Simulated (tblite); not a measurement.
## CH₁₂O₃Si₄: geometry relaxation (part 1 of 3)

- system: CH₁₂O₃Si₄
- method: GFN2-xTB geometry optimisation, gas phase (tblite 0.8.0)

It belongs to a series of runs on one base structure; here: H on Si replaced by CH3.

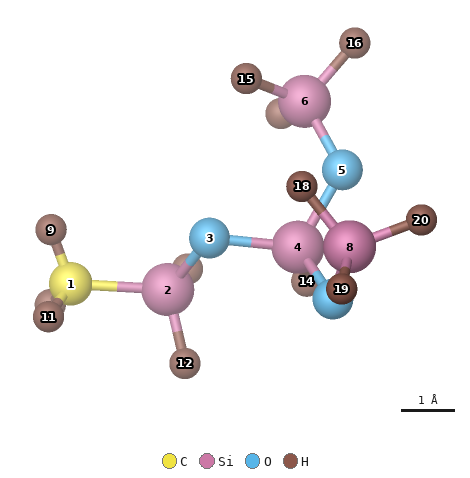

The input geometry (ball-and-stick view, seen at a tilt; atoms are numbered from 1 in the order of the input). Bond lengths as drawn: C–H 1.10 to 1.12 Å, C–Si 1.87 Å, H–Si 1.46 to 1.48 Å and O–Si 1.68 to 1.72 Å.

### Input
```
{"job": {"kind": "relax", "xc": "GFN2-xTB", "basis": "xTB"}, "charge": 0, "multiplicity": 1}
C      3.491700     0.491700     0.586800
Si     2.027200     0.140900    -0.519000
O      0.531600     0.326400     0.255200
Si    -0.729900    -0.036600    -0.853000
O     -1.998000    -0.959300    -0.160700
Si    -1.527300    -2.181900     0.887700
O     -1.478500     1.403300    -1.432800
Si    -2.683800     1.857200    -0.294400
H      3.367200     0.104100     1.629300
H      4.371600     0.029000     0.101300
H      3.717800     1.568600     0.674300
H      2.194600     0.993400    -1.694700
H      2.174000    -1.250100    -0.996500
H     -0.069800    -0.750200    -1.973600
H     -1.118200    -1.559700     2.150200
H     -2.703000    -3.023700     1.195300
H     -0.477600    -3.059000     0.386600
H     -2.334400     1.374500     1.055300
H     -2.799800     3.313100    -0.315700
H     -3.960600     1.228900    -0.684400
```

The first line tells a small driver script what to run in tblite; the rest is the geometry in Å.

Run on 1 CPU thread, shared host.

Launched with:
```bash
OMP_NUM_THREADS=1 python <driver script> task.json out
```

### The program's output
```
step      E/eV     max force
  0    -752.56063    3.062
  1    -752.93617    2.137
  2    -753.28007    1.981
  3    -753.36217    0.641
  4    -753.44590    0.969
  5    -753.51777    1.031
  6    -753.61399    0.843
  7    -753.68181    0.604
  8    -753.72495    0.464
  9    -753.75690    0.444
 10    -753.79290    0.443
 11    -753.83083    0.464
 12    -753.87207    0.438
 13    -753.91665    0.506
 14    -753.95209    0.527
 15    -753.97302    0.294
 16    -753.99169    0.323
 17    -754.01326    0.423
 18    -754.03862    0.510
 19    -754.06421    0.405
 20    -754.08525    0.348
 21    -754.10502    0.377
 22    -754.12626    0.375
 23    -754.14727    0.360
 24    -754.16443    0.265
 25    -754.17661    0.258
 26    -754.18674    0.286
 27    -754.19932    0.383
 28    -754.21176    0.293
 29    -754.22134    0.210
 30    -754.22544    0.132
 31    -754.22816    0.125
 32    -754.23063    0.104
 33    -754.23305    0.114
 34    -754.23482    0.084
 35    -754.23644    0.095
 36    -754.23826    0.116
 37    -754.24000    0.100
 38    -754.24138    0.079
 39    -754.24263    0.091
 40    -754.24408    0.126
 41    -754.24575    0.129
 42    -754.24729    0.093
 43    -754.24831    0.064
 44    -754.24895    0.081
 45    -754.24970    0.102
 46    -754.25064    0.071
 47    -754.25102    0.051
 48    -754.25135    0.049
 49    -754.25170    0.069
 50    -754.25223    0.088
 51    -754.25280    0.069
 52    -754.25324    0.041
 53    -754.25349    0.030
 54    -754.25367    0.043
 55    -754.25387    0.047
 56    -754.25411    0.035
 57    -754.25437    0.038
 58    -754.25460    0.026
 59    -754.25475    0.029
 60    -754.25489    0.027
 61    -754.25508    0.041
 62    -754.25538    0.051
 63    -754.25576    0.043
 64    -754.25612    0.040
 65    -754.25641    0.034
 66    -754.25670    0.049
 67    -754.25716    0.070
 68    -754.25790    0.079
 69    -754.25892    0.069
 70    -754.26007    0.069
 71    -754.26130    0.088
 72    -754.26283    0.097
 73    -754.26502    0.106
 74    -754.26797    0.127
 75    -754.27037    0.136
 76    -754.27117    0.247
 77    -754.27460    0.099
 78    -754.27595    0.117
 79    -754.27660    0.168
 80    -754.27901    0.082
 81    -754.28053    0.056
 82    -754.28245    0.069
 83    -754.28343    0.078
 84    -754.28445    0.073
 85    -754.28542    0.091
 86    -754.28644    0.072
 87    -754.28733    0.070
 88    -754.28778    0.043
 89    -754.28785    0.055
 90    -754.28812    0.032
 91    -754.28826    0.029
 92    -754.28855    0.037
 93    -754.28888    0.048
 94    -754.28914    0.042
 95    -754.28935    0.030
 96    -754.28959    0.029
 97    -754.28994    0.048
 98    -754.29043    0.067
 99    -754.29093    0.058
100    -754.29128    0.037
101    -754.29151    0.034
102    -754.29176    0.037
103    -754.29216    0.059
104    -754.29274    0.060
105    -754.29333    0.059
106    -754.29378    0.050
107    -754.29416    0.055
108    -754.29472    0.056
109    -754.29586    0.081
110    -754.29785    0.108
111    -754.29999    0.133
112    -754.30186    0.101
113    -754.30294    0.073
114    -754.30176    0.223
115    -754.30409    0.084
116    -754.30460    0.069
117    -754.30560    0.049
118    -754.30764    0.103
119    -754.30821    0.083
120    -754.30953    0.062
121    -754.31040    0.075
122    -754.31129    0.080
123    -754.31218    0.093
124    -754.31332    0.076
125    -754.31394    0.055
126    -754.31438    0.035
127    -754.31464    0.033
128    -754.31508    0.038
129    -754.31539    0.039
130    -754.31571    0.043
131    -754.31597    0.039
132    -754.31622    0.032
133    -754.31645    0.038
134    -754.31669    0.038
135    -754.31700    0.038
136    -754.31737    0.038
137    -754.31775    0.055
138    -754.31822    0.048
139    -754.31867    0.038
140    -754.31905    0.061
141    -754.31942    0.043
142    -754.32007    0.082
143    -754.32109    0.088
144    -754.32238    0.070
145    -754.32281    0.066
146    -754.32313    0.041
147    -754.32340    0.043
148    -754.32387    0.058
149    -754.32440    0.047
150    -754.32475    0.038
151    -754.32503    0.033
152    -754.32521    0.034
153    -754.32535    0.033
154    -754.32547    0.026
155    -754.32561    0.025
156    -754.32581    0.033
157    -754.32604    0.028
158    -754.32626    0.029
159    -754.32642    0.030
160    -754.32654    0.032
161    -754.32666    0.029
162    -754.32681    0.026
163    -754.32693    0.021
164    -754.32705    0.027
165    -754.32719    0.035
166    -754.32737    0.036
167    -754.32758    0.046
168    -754.32781    0.047
169    -754.32804    0.038
170    -754.32823    0.047
171    -754.32847    0.041
172    -754.32874    0.041
173    -754.32924    0.050
174    -754.32962    0.066
175    -754.33025    0.064
176    -754.33074    0.050
177    -754.33113    0.047
178    -754.33147    0.043
179    -754.33189    0.048
180    -754.33219    0.102
181    -754.33264    0.072
182    -754.33312    0.047
183    -754.33421    0.066
184    -754.33520    0.076
185    -754.33677    0.070
186    -754.33801    0.083
187    -754.33856    0.106
188    -754.33994    0.057
189    -754.34072    0.067
190    -754.34201    0.063
191    -754.34295    0.087
192    -754.34429    0.082
193    -754.34630    0.072
194    -754.34720    0.131
195    -754.34859    0.100
196    -754.34969    0.084
197    -754.34987    0.075
198    -754.35065    0.055
199    -754.35117    0.072
200    -754.35177    0.065
201    -754.35256    0.070
202    -754.35354    0.083
203    -754.35506    0.079
204    -754.35626    0.093
205    -754.35684    0.104
206    -754.35775    0.065
207    -754.35838    0.065
208    -754.35918    0.043
209    -754.36012    0.034
210    -754.36057    0.048
211    -754.36104    0.038
212    -754.36137    0.055
213    -754.36174    0.050
214    -754.36212    0.063
215    -754.36242    0.061
216    -754.36264    0.039
217    -754.36282    0.025
218    -754.36295    0.022
219    -754.36316    0.041
220    -754.36332    0.040
221    -754.36348    0.037
222    -754.36364    0.033
223    -754.36382    0.032
224    -754.36408    0.041
225    -754.36437    0.041
226    -754.36462    0.029
227    -754.36479    0.024
228    -754.36488    0.023
229    -754.36498    0.021
230    -754.36508    0.024
231    -754.36521    0.025
232    -754.36536    0.030
233    -754.36551    0.037
234    -754.36563    0.026
235    -754.36572    0.017
236    -754.36579    0.016
237    -754.36588    0.022
238    -754.36596    0.024
239    -754.36604    0.019
240    -754.36613    0.018
241    -754.36623    0.022
242    -754.36639    0.028
243    -754.36665    0.036
244    -754.36702    0.040
245    -754.36741    0.033
246    -754.36771    0.032
247    -754.36789    0.031
248    -754.36803    0.028
249    -754.36819    0.026
250    -754.36835    0.034
251    -754.36851    0.042
252    -754.36872    0.038
253    -754.36889    0.042
254    -754.36910    0.037
255    -754.36952    0.047
256    -754.36966    0.044
257    -754.36993    0.033
258    -754.37011    0.028
259    -754.37024    0.030
260    -754.37034    0.026
261    -754.37040    0.019
262    -754.37047    0.022
263    -754.37053    0.022
264    -754.37060    0.022
265    -754.37066    0.016
266    -754.37072    0.016
267    -754.37077    0.022
268    -754.37083    0.019
269    -754.37087    0.017
270    -754.37090    0.014
271    -754.37093    0.016
272    -754.37096    0.019
273    -754.37099    0.017
274    -754.37104    0.019
275    -754.37109    0.019
276    -754.37117    0.025
277    -754.37126    0.030
278    -754.37135    0.023
279    -754.37140    0.017
280    -754.37143    0.009
```

### Trajectory as extended XYZ (Å, eV, eV/Å), 24 of the 281 frames kept, from step=0 to step=280
```
20
Properties=species:S:1:pos:R:3:forces:R:3 step=0 energy=-752.56063
C     3.4917    0.4917    0.5868    0.5680   0.2130   0.9770
Si    2.0272    0.1409   -0.5190   -0.6140  -0.0080   0.4530
O     0.5316    0.3264    0.2552   -0.3730  -0.7650  -2.4340
Si   -0.7299   -0.0366   -0.8530   -0.8650   1.0610   0.1470
O    -1.9980   -0.9593   -0.1607    2.6270   0.0860  -0.1010
Si   -1.5273   -2.1819    0.8877   -0.7570   0.3290   0.1970
O    -1.4785    1.4033   -1.4328    0.0190  -1.9090   2.3940
Si   -2.6838    1.8572   -0.2944    0.2790  -0.2660  -0.5640
H     3.3672    0.1041    1.6293    0.2850   0.2330  -0.9900
H     4.3716    0.0290    0.1013   -0.5070   0.2050   0.5530
H     3.7178    1.5686    0.6743   -0.1870  -0.5440  -0.0210
H     2.1946    0.9934   -1.6947   -0.2480   0.1140  -0.0390
H     2.1740   -1.2501   -0.9965   -0.1440   0.0760   0.1470
H    -0.0698   -0.7502   -1.9736   -0.8020   0.3550   0.4060
H    -1.1182   -1.5597    2.1502    0.0710   0.0250  -0.1070
H    -2.7030   -3.0237    1.1953    0.0540   0.3670  -0.3490
H    -0.4776   -3.0590    0.3866    0.1090   0.1040  -0.2210
H    -2.3344    1.3745    1.0553   -0.0690   0.2990  -0.1820
H    -2.7998    3.3131   -0.3157    0.2450  -0.0660  -0.1970
H    -3.9606    1.2289   -0.6844    0.3060   0.0890  -0.0670
20
Properties=species:S:1:pos:R:3:forces:R:3 step=12 energy=-753.87207
C     3.4973    0.5021    0.6454   -0.1740   0.0540  -0.0790
Si    2.1050    0.1124   -0.5928    0.2360  -0.0510  -0.1980
O     0.5795    0.2711   -0.0339    0.2820  -0.1420  -0.1740
Si   -0.7176   -0.0753   -0.9360   -0.1270   0.1590  -0.0190
O    -1.6645   -1.0716   -0.1061    0.0300  -0.1300   0.0270
Si   -1.4569   -2.2414    0.9972    0.1080  -0.1740   0.0820
O    -1.5413    1.2873   -1.1402   -0.0570   0.0980   0.0030
Si   -2.7500    1.8714   -0.2158   -0.1800   0.1370   0.1660
H     3.3503    0.1151    1.6507   -0.0260  -0.1320  -0.1440
H     4.4086    0.0752    0.2276   -0.1040   0.0390   0.1850
H     3.6641    1.5692    0.7502   -0.0350   0.0570  -0.0550
H     2.1768    1.0482   -1.7479    0.1270  -0.3290   0.2430
H     2.2108   -1.3208   -0.9803    0.0680   0.3450  -0.0060
H    -0.4402   -0.6564   -2.2320   -0.0180   0.0810   0.0030
H    -1.0717   -1.6000    2.2769   -0.0490  -0.2710  -0.2760
H    -2.7999   -2.8393    1.0199    0.1920   0.0380   0.0550
H    -0.4183   -3.1381    0.4254   -0.2420   0.1270   0.3360
H    -2.5026    1.5480    1.2125   -0.1950   0.1520  -0.3620
H    -2.6566    3.3155   -0.4846   -0.0250  -0.2110   0.0280
H    -3.9779    1.2382   -0.7394    0.1890   0.1540   0.1840
20
Properties=species:S:1:pos:R:3:forces:R:3 step=24 energy=-754.16443
C     3.4353    0.5170    0.6618    0.1220   0.0460   0.1460
Si    2.2814    0.0429   -0.7709    0.1810   0.0620   0.1830
O     0.7230    0.1934   -0.3405    0.0480   0.0780  -0.0550
Si   -0.7349   -0.0589   -0.9796   -0.1280   0.0940   0.0390
O    -1.4472   -1.2248   -0.1238   -0.0010  -0.0270   0.0300
Si   -1.4275   -2.3501    1.0443   -0.1290  -0.0380   0.0560
O    -1.5763    1.3169   -0.8919    0.0090  -0.2090   0.0800
Si   -2.8635    2.0180   -0.1860    0.1110  -0.0380   0.0020
H     3.1641    0.0785    1.6206   -0.0620  -0.0910  -0.1260
H     4.4437    0.1800    0.4215   -0.1160  -0.0210   0.0240
H     3.5097    1.5889    0.8315   -0.1350   0.0150  -0.1220
H     2.5090    0.9356   -1.9049    0.0200   0.0230  -0.1070
H     2.5019   -1.3559   -1.1410   -0.0100  -0.0680  -0.0420
H    -0.6947   -0.4559   -2.3722   -0.0160   0.0000   0.0490
H    -1.0377   -1.7942    2.3417   -0.0880   0.1300  -0.0090
H    -2.8166   -2.8424    1.0359    0.2440   0.0710  -0.0170
H    -0.4227   -3.3638    0.7236   -0.0380  -0.0630  -0.1390
H    -2.7955    1.8137    1.2577    0.0240   0.0760   0.1160
H    -2.6717    3.4196   -0.5766   -0.1090  -0.1640   0.0030
H    -4.0849    1.3521   -0.6542    0.0730   0.1240  -0.1100
20
Properties=species:S:1:pos:R:3:forces:R:3 step=37 energy=-754.24000
C     3.3885    0.5204    0.6707   -0.0140  -0.0110  -0.0280
Si    2.3855    0.0266   -0.8580   -0.0430  -0.0230  -0.0870
O     0.8045    0.2367   -0.5345    0.0130  -0.0010  -0.0630
Si   -0.7172   -0.0675   -0.9711    0.0170  -0.0040   0.0050
O    -1.2823   -1.3161   -0.1258    0.0020   0.0050  -0.0070
Si   -1.3957   -2.3960    1.0728    0.0310   0.0080  -0.0130
O    -1.5816    1.2529   -0.6565    0.0380  -0.0390   0.0110
Si   -2.8895    2.0452   -0.1222    0.0420  -0.0040   0.0000
H     3.0315    0.0273    1.5692   -0.0340   0.0080   0.0420
H     4.4294    0.2435    0.5375    0.0250  -0.0010  -0.0130
H     3.3586    1.5922    0.8397   -0.0340   0.0280   0.0470
H     2.7006    0.8904   -2.0053   -0.0200  -0.0510   0.0430
H     2.6163   -1.3857   -1.1989   -0.0520   0.0570   0.0130
H    -0.8444   -0.4060   -2.3742    0.0080   0.0220   0.0420
H    -1.0753   -1.7654    2.3534    0.0220   0.0080   0.0020
H    -2.7864   -2.8412    1.0341   -0.0370   0.0030  -0.0190
H    -0.4629   -3.4805    0.7588    0.0070   0.0170   0.0160
H    -2.8991    1.9925    1.3412   -0.0250  -0.0160  -0.0340
H    -2.6951    3.4000   -0.6307    0.0290   0.0400   0.0030
H    -4.0903    1.4414   -0.7032    0.0240  -0.0470   0.0390
20
Properties=species:S:1:pos:R:3:forces:R:3 step=49 energy=-754.25170
C     3.3314    0.5241    0.6720    0.0050  -0.0030   0.0040
Si    2.4149    0.0197   -0.9117    0.0130   0.0160   0.0660
O     0.8305    0.2812   -0.6720   -0.0150  -0.0210  -0.0030
Si   -0.7086   -0.0702   -0.9722   -0.0080   0.0150  -0.0040
O    -1.1795   -1.3659   -0.1427    0.0280   0.0070  -0.0040
Si   -1.3741   -2.4064    1.0789   -0.0060   0.0190  -0.0110
O    -1.5421    1.2240   -0.5092   -0.0040   0.0070  -0.0040
Si   -2.8667    2.0555   -0.0999   -0.0070   0.0010   0.0080
H     2.9457   -0.0006    1.5436   -0.0010   0.0220  -0.0280
H     4.3902    0.2927    0.5915   -0.0200  -0.0020  -0.0090
H     3.2481    1.5912    0.8662   -0.0360  -0.0360  -0.0070
H     2.7923    0.8565   -2.0547    0.0050  -0.0120  -0.0040
H     2.6095   -1.4025   -1.2112    0.0020  -0.0090  -0.0070
H    -0.9451   -0.3708   -2.3673    0.0000   0.0170  -0.0150
H    -1.0636   -1.7560    2.3527    0.0030  -0.0030  -0.0010
H    -2.7798   -2.8058    1.0029    0.0100   0.0010   0.0110
H    -0.4634   -3.5203    0.8101    0.0050   0.0010   0.0120
H    -2.9709    2.0649    1.3588    0.0350  -0.0080   0.0200
H    -2.6318    3.3885   -0.6526   -0.0100  -0.0080   0.0030
H    -4.0422    1.4107   -0.6862    0.0020  -0.0050  -0.0260
```

The GFN2-xTB geometry optimisation behind this (20 atoms in its input) needed 3.1 s (wall time) on one thread of Arm Neoverse V1, with a peak memory of 0.18 GiB. The machine was shared with other jobs.
